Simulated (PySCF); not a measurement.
NMR shielding calculation of C3H8FNSi

The run: NMR shielding calculation of C3H8FNSi. Method and program: GIAO PBE/pcSseg-1 NMR shielding, non-relativistic, gas phase (PySCF 2.14.0).

The geometry comes from this level: GFN2-xTB. Figures and captions count atoms from 1; the log counts them from 0 in places.

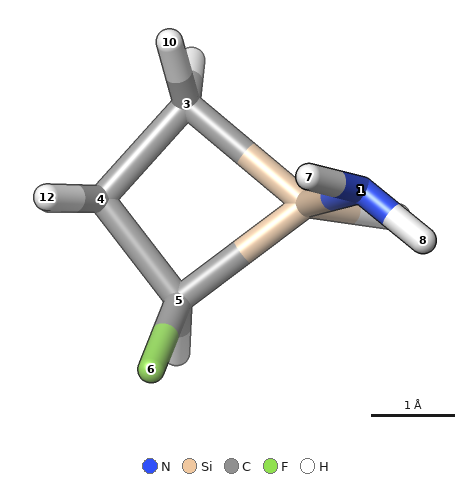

Figure 1. The input geometry (stick view, seen at a tilt; atoms are numbered from 1 in the order of the input).

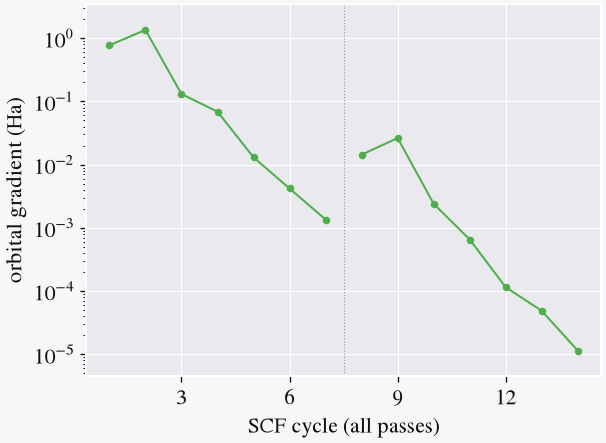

Figure 2. Convergence of the self-consistent field: orbital gradient against the SCF cycle. The dotted line marks the change from a coarse to the final integration grid. The first 7 cycles use a coarse grid, the final grid takes over at cycle 8, and the field converges after 14 cycles in all.

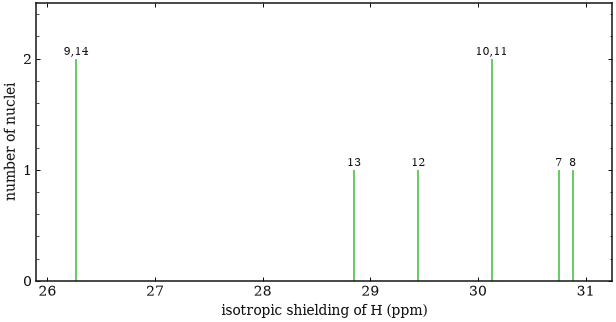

Figure 3. Isotropic shieldings of the hydrogen nuclei in this fixed geometry, labelled by atom number; shielding grows to the right, so chemical shift grows to the left. The least shielded is H9 (26.2 ppm), the most shielded H8 (30.9 ppm).

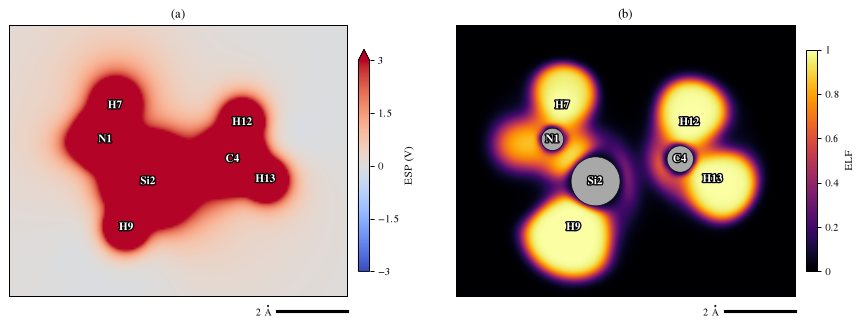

Figure 4. (a) electrostatic potential; (b) electron localisation function on the plane of atoms N1, Si2 and H9. Grey discs, where drawn, cover atomic cores. The section cuts through N, Si, C and H sites. Si–N (1.72 Å): the ELF peaks at about 0.90 between the atoms, which marks a polar covalent bond. Si–H (1.46 Å): the ELF climbs to about 1 towards the hydrogen. The potential has no marked negative region in this plane.

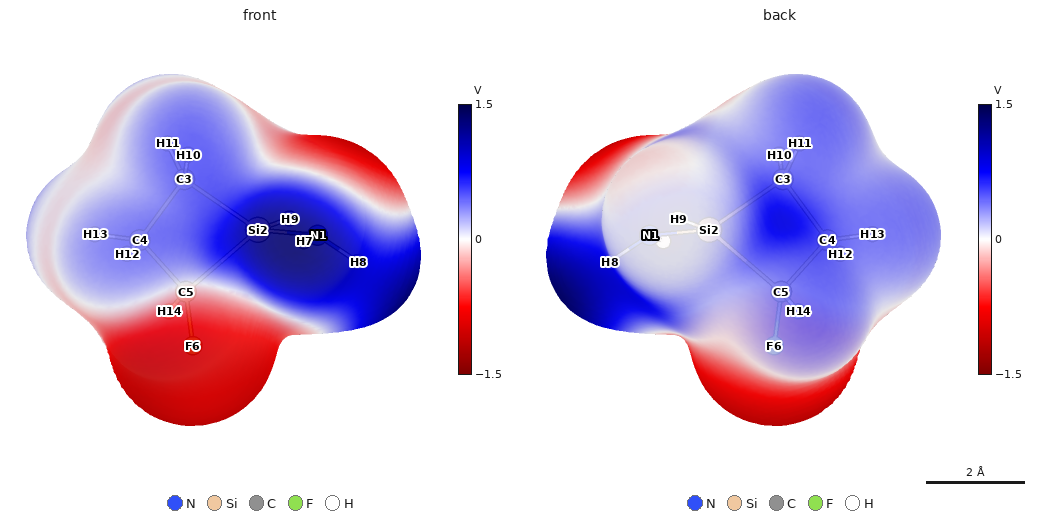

Figure 5. The molecular electrostatic potential painted on the density surface at 0.001 e/bohr³, seen at a tilt and from behind; red is negative and blue positive. Its dipole moment is 0.93 D.

The input and output of the run follow.

Input
```
{"job": {"kind": "nmr", "xc": "PBE", "basis": "pcSseg-1", "pop": false}, "charge": 0, "multiplicity": 1}
N      2.011205     0.578682     0.851524
Si     0.849889     0.512450    -0.411513
C     -0.910766     0.975670     0.166786
C     -1.418120    -0.469248    -0.027247
C     -0.186322    -1.106608    -0.691936
F      0.249799    -2.237302    -0.006345
H      1.749303     0.240569     1.765187
H      2.965941     0.326187     0.654151
H      1.439954     1.106975    -1.604786
H     -1.016721     1.335820     1.187143
H     -1.431190     1.681128    -0.476433
H     -1.616932    -0.960793     0.924124
H     -2.316357    -0.535165    -0.639243
H     -0.370361    -1.448836    -1.713577
```

The first line tells a small driver script what to run in PySCF; the rest is the geometry in Å.

Command:
```bash
OMP_NUM_THREADS=1 python <driver script> task.json out
```

The program's output
```
coarse grid: 11992 points
cycle   1  E = -562.5266333662  dE =  5.115e-01  |g| = 7.747e-01  |ddm| = 3.385e+00
cycle   2  E = -562.2580505577  dE =  2.686e-01  |g| = 1.354e+00  |ddm| = 1.889e+00
cycle   3  E = -562.6521978721  dE = -3.941e-01  |g| = 1.310e-01  |ddm| = 1.333e+00
cycle   4  E = -562.6555537725  dE = -3.356e-03  |g| = 6.882e-02  |ddm| = 1.823e-01
cycle   5  E = -562.6566720606  dE = -1.118e-03  |g| = 1.303e-02  |ddm| = 7.478e-02
cycle   6  E = -562.6567143176  dE = -4.226e-05  |g| = 4.193e-03  |ddm| = 1.955e-02
cycle   7  E = -562.6567174508  dE = -3.133e-06  |g| = 1.352e-03  |ddm| = 4.728e-03
final grid: 111128 points
cycle   8  E = -562.7098216256  dE = -2.630e-05  |g| = 1.436e-02  |ddm| = 3.134e-02
cycle   9  E = -562.7097140835  dE =  1.075e-04  |g| = 2.634e-02  |ddm| = 3.223e-02
cycle  10  E = -562.7098687707  dE = -1.547e-04  |g| = 2.395e-03  |ddm| = 2.125e-02
cycle  11  E = -562.7098696000  dE = -8.292e-07  |g| = 6.530e-04  |ddm| = 2.252e-03
cycle  12  E = -562.7098696711  dE = -7.113e-08  |g| = 1.147e-04  |ddm| = 6.059e-04
cycle  13  E = -562.7098696737  dE = -2.656e-09  |g| = 4.846e-05  |ddm| = 1.454e-04
cycle  14  E = -562.7098696743  dE = -5.305e-10  |g| = 1.137e-05  |ddm| = 5.770e-05
converged SCF energy = -562.7098696743

GIAO shielding tensors (ppm)
atom      isotropic    diamagn.    paramagn.     s11        s22        s33       span
  0 N      245.039     315.376     -70.336    216.950    248.856    269.312     52.362
  1 Si     338.360     879.954    -541.594    288.398    342.944    383.738     95.340
  2 C      167.969     252.611     -84.642    140.901    171.190    191.817     50.916
  3 C      149.596     251.777    -102.181    125.192    150.549    173.048     47.856
  4 C       78.969     250.467    -171.498     36.093     73.724    127.089     90.996
  5 F      379.402     473.648     -94.246    296.469    366.476    475.262    178.792
  6 H       30.750      31.336      -0.586     23.818     27.988     40.443     16.624
  7 H       30.879      29.143       1.736     23.918     26.012     42.708     18.790
  8 H       26.249      28.765      -2.517     22.895     24.700     31.151      8.255
  9 H       30.103      31.129      -1.026     26.622     27.634     36.054      9.432
 10 H       30.148      30.595      -0.447     26.357     28.318     35.770      9.413
 11 H       29.446      31.543      -2.097     26.321     28.189     33.829      7.508
 12 H       28.849      30.567      -1.718     24.859     27.766     33.922      9.063
 13 H       26.285      30.780      -4.495     23.195     26.774     28.886      5.691
```

Summary

```json
{"quantity": "outcome", "value": "converged"}
{"quantity": "total energy", "value": "−562.709870 hartree"}
{"quantity": "HOMO", "value": "−5.56 eV"}
{"quantity": "LUMO", "value": "−0.34 eV"}
{"quantity": "dipole moment", "value": "0.93 D"}
{"quantity": "isotropic shielding, N", "value": "245.0 ppm"}
{"quantity": "isotropic shielding, Si", "value": "338.4 ppm"}
{"quantity": "isotropic shielding, C", "value": "79.0 to 168.0 ppm"}
{"quantity": "isotropic shielding, F", "value": "379.4 ppm"}
{"quantity": "isotropic shielding, H", "value": "26.2 to 30.9 ppm"}
{"quantity": "hardware", "value": "1 CPU thread, shared host"}
{"quantity": "wall time", "value": "39 s"}
{"quantity": "peak memory", "value": "0.66 GiB"}
```

Settings chosen away from the usual ones: PBE/pcSseg-1.

Hardware: one thread of Arm Neoverse N1. The machine was shared with other jobs.
